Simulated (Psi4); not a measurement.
# Run report: CH₅GaN, single-point calculation

- system: CH₅GaN, multiplicity 2
- method: M06-2X/def2-SVP, UKS (Psi4 1.11)

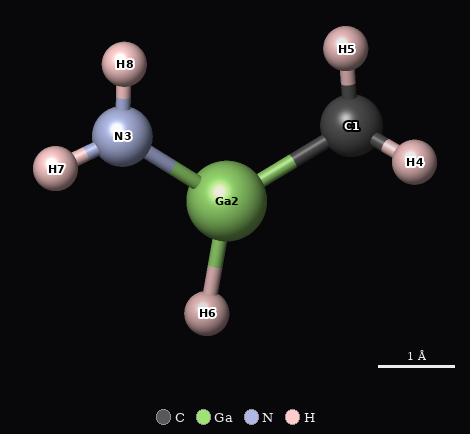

*The structure (ball-and-stick view, seen at a tilt; atoms are numbered from 1 in the order of the input). Sticks mark near contacts.*

Bond lengths as drawn: C–Ga 1.96 Å, C–H 1.09 Å, Ga–H 1.57 Å, Ga–N 1.82 Å and H–N 1.01 Å.

Input file (run.py)
```python
import psi4

psi4.set_memory(1600000000)
psi4.set_num_threads(1)
psi4.core.set_output_file('output.dat', False)

mol = psi4.geometry("""
0 2
C     -0.279100     0.944700    -1.124800
Ga     0.513400    -0.531900    -0.104400
N     -0.068200    -0.807600     1.596800
H      0.493400     1.652200    -1.435600
H     -1.026300     1.483500    -0.540100
H      1.617900    -1.521300    -0.608700
H      0.276500    -1.536600     2.197700
H     -0.771600    -0.251300     2.052200
symmetry c1
""")

psi4.set_options(dict(basis='def2-SVP', reference='uks'))

e_tot, wfn = psi4.energy("m06-2x", return_wfn=True)
print('E =', round(e_tot, 9))
```

Run as:
```bash
python run.py
```

Log
```
=> Loading Basis Set <=

    Name: DEF2-SVP
    Role: ORBITAL
    Keyword: BASIS

         ---------------------------------------------------------
                                   SCF
                              UKS Reference
                        1 Threads,   1525 MiB Core
         ---------------------------------------------------------

  ==> Geometry <==

    Molecular point group: c1
    Full point group: C1

    Geometry (in Angstrom), charge = 0, multiplicity = 2:

       Center              X                  Y                   Z               Mass
    ------------   -----------------  -----------------  -----------------  -----------------
         C           -0.595969076200     1.312907190900    -1.158262897080    12.000000000000
         GA           0.196530923800    -0.163692809100    -0.137862897080    68.925573500000
         N           -0.385069076200    -0.439392809100     1.563337102920    14.003074004430
         H            0.176530923800     2.020407190900    -1.469062897080     1.007825032230
         H           -1.343169076200     1.851707190900    -0.573562897080     1.007825032230
         H            1.301030923800    -1.153092809100    -0.642162897080     1.007825032230
         H           -0.040369076200    -1.168392809100     2.164237102920     1.007825032230
         H           -1.088469076200     0.116907190900     2.018737102920     1.007825032230

  Running in c1 symmetry.

  Rotational constants: A =      0.59744  B =      0.19794  C =      0.15057 [cm^-1]
  Rotational constants: A =  17910.75157  B =   5934.08527  C =   4514.08633 [MHz]
  Nuclear repulsion =  177.383153093580717

  Charge       = 0
  Multiplicity = 2
  Electrons    = 49
  Nalpha       = 25
  Nbeta        = 24

  ==> Algorithm <==

  SCF Algorithm Type is DF.
  DIIS enabled.
  MOM disabled.
  Fractional occupation disabled.
  Guess Type is SAD.
  Energy threshold   = 1.00e-06
  Density threshold  = 1.00e-06
  Integral threshold = 1.00e-12

  ==> Primary Basis <==

  Basis Set: DEF2-SVP
    Blend: DEF2-SVP
    Number of shells: 39
    Number of basis functions: 85
    Number of Cartesian functions: 90
    Spherical Harmonics?: true
    Max angular momentum: 2

  ==> DFT Potential <==

   => LibXC <=

    Version 7.1.2

   => Composite Functional: M06-2X <=

    Deriv               =              1
    GGA                 =           TRUE
    Meta                =           TRUE

    Exchange Hybrid     =           TRUE
    MP2 Hybrid          =          FALSE

   => Exchange Functionals <=

    1.0000   XC_HYB_MGGA_X_M06_2X

   => Exact (HF) Exchange <=

    0.5400               HF

   => Correlation Functionals <=

    1.0000   XC_MGGA_C_M06_2X

   => LibXC Density Thresholds  <==

    XC_MGGA_C_M06_2X:  1.00E-12
    XC_HYB_MGGA_X_M06_2X:  1.00E-15

   => Molecular Quadrature <=

    Radial Scheme          =       TREUTLER
    Pruning Scheme         =           NONE
    Nuclear Scheme         =       TREUTLER

    Blocking Scheme        =         OCTREE
    BS radius alpha        =              1
    Pruning alpha          =              1
    Radial Points          =             75
    Spherical Points       =            302
    Total Points           =         174055
    Total Blocks           =           1381
    Max Points             =            256
    Max Functions          =             84
    Weights Tolerance      =       1.00E-15

   => Loading Basis Set <=

    Name: (DEF2-SVP AUX)
    Role: JKFIT
    Keyword: DF_BASIS_SCF

  ==> Integral Setup <==

  DFHelper Memory: AOs need 0.031 GiB; user supplied 0.312 GiB.
  SCF_SUBTYPE=INCORE selected. In-core MEM_DF algorithm will be used.
  Using in-core AOs.

  ==> MemDFJK: Density-Fitted J/K Matrices <==

    J tasked:                   Yes
    K tasked:                   Yes
    wK tasked:                   No
    Memory [MiB]:               319
    Algorithm:                 Core
    Schwarz Cutoff:           1E-12
    Mask sparsity (%):       0.7197
    Fitting Condition:        1E-10

   => Auxiliary Basis Set <=

  Basis Set: (DEF2-SVP AUX)
    Blend: DEF2-UNIVERSAL-JKFIT
    Number of shells: 140
    Number of basis functions: 508
    Number of Cartesian functions: 653
    Spherical Harmonics?: true
    Max angular momentum: 5

  Cached 100.0% of DFT collocation blocks in 0.805 [GiB].

  Minimum eigenvalue in the overlap matrix is 1.5523219318E-02.
  Reciprocal condition number of the overlap matrix is 3.2218649672E-03.
    Using symmetric orthogonalization.

  ==> Pre-Iterations <==

  SCF Guess: Superposition of Atomic Densities via on-the-fly atomic UHF (no occupation information).

   -------------------------
    Irrep   Nso     Nmo
   -------------------------
     A         85      85
   -------------------------
    Total      85      85
   -------------------------

  ==> Iterations <==

                           Total Energy        Delta E     RMS |[F,P]|

   @DF-UKS iter SAD: -2016.18235084083244   -2.01618e+03   0.00000e+00
   @DF-UKS iter   1: -2018.57023589037840   -2.38789e+00   2.88911e-02 DIIS/ADIIS
   @DF-UKS iter   2: -1991.41065751879273    2.71596e+01   1.19838e-01 ADIIS
   @DF-UKS iter   3: -2019.25931847072729   -2.78487e+01   2.76811e-02 DIIS/ADIIS
   @DF-UKS iter   4: -2020.27724421122957   -1.01793e+00   1.22817e-03 DIIS/ADIIS
   @DF-UKS iter   5: -2020.28142209428665   -4.17788e-03   9.31518e-04 DIIS/ADIIS
   @DF-UKS iter   6: -2020.28435486454759   -2.93277e-03   2.57335e-04 DIIS/ADIIS
   @DF-UKS iter   7: -2020.28462397031490   -2.69106e-04   5.83164e-05 DIIS
   @DF-UKS iter   8: -2020.28466254412115   -3.85738e-05   1.81443e-05 DIIS
   @DF-UKS iter   9: -2020.28467082446673   -8.28035e-06   9.01732e-06 DIIS
   @DF-UKS iter  10: -2020.28467187948263   -1.05502e-06   3.69394e-06 DIIS
   @DF-UKS iter  11: -2020.28467211969269   -2.40210e-07   1.33154e-06 DIIS
   @DF-UKS iter  12: -2020.28467215713408   -3.74414e-08   5.81310e-07 DIIS
  Energy and wave function converged.

  ==> Post-Iterations <==

   Electrons on quadrature grid:
      Nalpha   =   25.0000105291 ; deviation = 1.053e-05
      Nbeta    =   24.0000077853 ; deviation = 7.785e-06
      Ntotal   =   49.0000183144 ; deviation = 1.831e-05

   @Spin Contamination Metric:   5.092118396E-03
   @S^2 Expected:                7.500000000E-01
   @S^2 Observed:                7.550921184E-01
   @S   Expected:                5.000000000E-01
   @S   Observed:                5.000000000E-01

    Orbital Energies [Eh]
    ---------------------

    Alpha Occupied:

       1A   -374.676464     2A    -46.586728     3A    -41.357173
       4A    -41.353772     5A    -41.353396     6A    -14.727852
       7A    -10.557625     8A     -5.737776     9A     -4.017172
      10A     -4.008597    11A     -4.007924    12A     -0.988701
      13A     -0.978771    14A     -0.978080    15A     -0.976844
      16A     -0.973259    17A     -0.894506    18A     -0.743290
      19A     -0.538573    20A     -0.506377    21A     -0.470046
      22A     -0.395701    23A     -0.349318    24A     -0.322108
      25A     -0.298400

    Alpha Virtual:

      26A      0.024284    27A      0.065842    28A      0.094165
      29A      0.143116    30A      0.167606    31A      0.172105
      32A      0.185787    33A      0.196668    34A      0.207811
      35A      0.333531    36A      0.358194    37A      0.404655
      38A      0.409778    39A      0.474710    40A      0.487284
      41A      0.505489    42A      0.592730    43A      0.609234
      44A      0.639844    45A      0.659042    46A      0.692985
      47A      0.726323    48A      0.748918    49A      0.786019
      50A      0.810732    51A      0.883216    52A      0.893493
      53A      0.962739    54A      0.994249    55A      1.056360
      56A      1.343727    57A      1.382450    58A      1.455054
      59A      1.611514    60A      1.647304    61A      1.665427
      62A      1.691025    63A      1.704378    64A      1.833761
      65A      1.853815    66A      1.898402    67A      1.899568
      68A      1.967571    69A      2.089278    70A      2.136738
      71A      2.165676    72A      2.180728    73A      2.205152
      74A      2.233040    75A      2.308621    76A      2.398630
      77A      2.410359    78A      2.513808    79A      2.530328
      80A      2.654840    81A      2.772219    82A      2.920404
      83A      2.932766    84A      3.162682    85A      3.374487

    Beta Occupied:

       1A   -374.676439     2A    -46.586502     3A    -41.356941
       4A    -41.353596     5A    -41.353176     6A    -14.727160
       7A    -10.549490     8A     -5.737520     9A     -4.016753
      10A     -4.008333    11A     -4.007628    12A     -0.987942
      13A     -0.978108    14A     -0.977247    15A     -0.976163
      16A     -0.972823    17A     -0.892462    18A     -0.703239
      19A     -0.537588    20A     -0.502718    21A     -0.457190
      22A     -0.385871    23A     -0.334929    24A     -0.310655

    Beta Virtual:

      25A     -0.052714    26A      0.043268    27A      0.063474
      28A      0.095333    29A      0.143674    30A      0.170040
      31A      0.173033    32A      0.189449    33A      0.199632
      34A      0.206161    35A      0.330913    36A      0.359094
      37A      0.406771    38A      0.410850    39A      0.476288
      40A      0.490900    41A      0.511533    42A      0.609239
      43A      0.609763    44A      0.642219    45A      0.659429
      46A      0.709629    47A      0.737723    48A      0.756172
      49A      0.799387    50A      0.817967    51A      0.885741
      52A      0.898088    53A      0.964074    54A      0.995125
      55A      1.065535    56A      1.346052    57A      1.400378
      58A      1.472597    59A      1.615939    60A      1.659942
      61A      1.682451    62A      1.696251    63A      1.709794
      64A      1.840347    65A      1.857859    66A      1.899975
      67A      1.946212    68A      1.991132    69A      2.115383
      70A      2.140090    71A      2.168769    72A      2.199414
      73A      2.207205    74A      2.271190    75A      2.315528
      76A      2.421682    77A      2.431646    78A      2.516533
      79A      2.531140    80A      2.656217    81A      2.810885
      82A      2.926205    83A      2.959146    84A      3.163940
      85A      3.375766

    Final Occupation by Irrep:
              A
    DOCC [    24 ]
    SOCC [     1 ]
    NA   [    25 ]
    NB   [    24 ]

  @DF-UKS Final Energy: -2020.28467215713408

   => Energetics <=

    Nuclear Repulsion Energy =            177.3831530935807166
    One-Electron Energy =               -3166.6204117344659608
    Two-Electron Energy =                1011.1905374717965742
    DFT Exchange-Correlation Energy =     -42.2379509880455544
    Empirical Dispersion Energy =           0.0000000000000000
    VV10 Nonlocal Energy =                  0.0000000000000000
    Total Energy =                      -2020.2846721571340822

  UHF NO Occupations:
  HONO-2 :   23  A 1.9993488
  HONO-1 :   24  A 1.9988024
  HONO-0 :   25  A 1.0000000
  LUNO+0 :   26  A 0.0011976
  LUNO+1 :   27  A 0.0006512
  LUNO+2 :   28  A 0.0004843
  LUNO+3 :   29  A 0.0002050

Computation Completed

Properties will be evaluated at   0.000000,   0.000000,   0.000000 [a0]

Properties computed using the SCF density matrix

 Multipole Moments:

 ------------------------------------------------------------------------------------
     Multipole            Electronic (a.u.)      Nuclear  (a.u.)        Total (a.u.)
 ------------------------------------------------------------------------------------

 L = 1.  Multiply by 2.5417464519 to convert [e a0] to [Debye]
 Dipole X            :          2.0773362           -2.2171868           -0.1398506
 Dipole Y            :         -2.4266118            2.6357000            0.2090881
 Dipole Z            :         -1.7982571            2.3020985            0.5038414
 Magnitude           :                                                    0.5631449

 ------------------------------------------------------------------------------------

	total time  =         13 seconds =       0.22 minutes
```

Standard output
```
E = -2020.284672157
```

Key numbers

```json
{"quantity": "outcome", "value": "converged"}
{"quantity": "total energy", "value": "−2020.284672 hartree"}
{"quantity": "basis functions", "value": "85"}
{"quantity": "⟨S²⟩", "value": "0.755"}
{"quantity": "dipole moment", "value": "1.43 D"}
{"quantity": "hardware", "value": "1 thread of AMD EPYC (Zen 5), 32 GiB of memory available, shared host"}
{"quantity": "wall time", "value": "14 s"}
{"quantity": "peak memory", "value": "1.1 GiB"}
```
